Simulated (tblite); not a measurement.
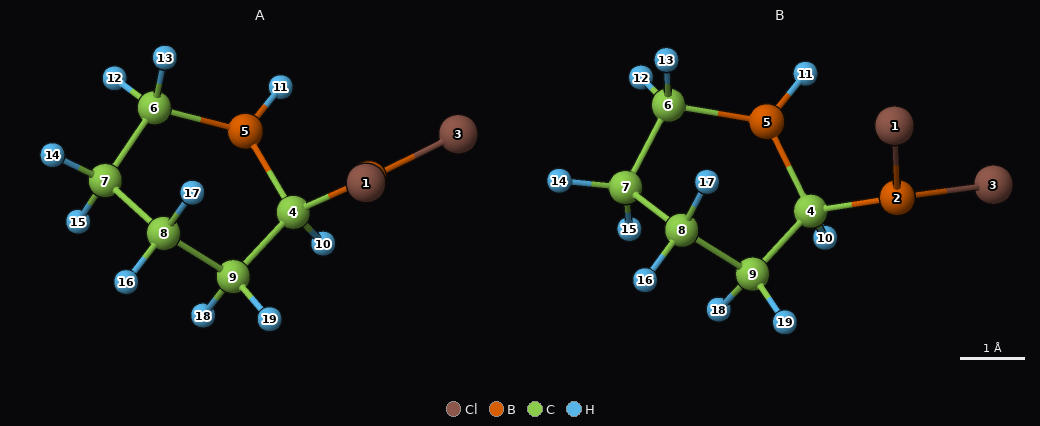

Two geometries of C5H10B2Cl2, drawn at one scale. One is the start of a relaxation, the other its converged end. The picture is a ball-and-stick view, seen from a free direction.

Computed with GFN2-xTB geometry optimisation, gas phase (tblite 0.8.0). 

> Which of the two is the end point?

Structure A is the relaxed one. The largest move after the best rigid fit is that of Cl1, 0.95 Å. By element the largest moves are Cl 0.95 Å, H 0.61 Å, B 0.44 Å, C 0.21 Å. Among the contacts that change: Cl1–B2 1.856 → 1.720 Å, B2–Cl3 1.862 → 1.727 Å, C4–C9 1.506 → 1.543 Å, C6–C7 1.499 → 1.532 Å. Bond angles that change, for instance: H12–C6–H13 112.8° → 104.9°, B5–C6–H12 106.7° → 112.7°, C7–C8–C9 105.2° → 111.0°. Among other motions, torsion angles change about C7–C8 by about 20°. Over 83 geometry steps the energy falls by 109.7 kJ/mol.

The GFN2-xTB geometry optimisation behind this (19 atoms in its input) took 1.4 s on one thread of Arm Neoverse N1, with a peak memory of 0.18 GiB. The host was shared, so the time is rough.
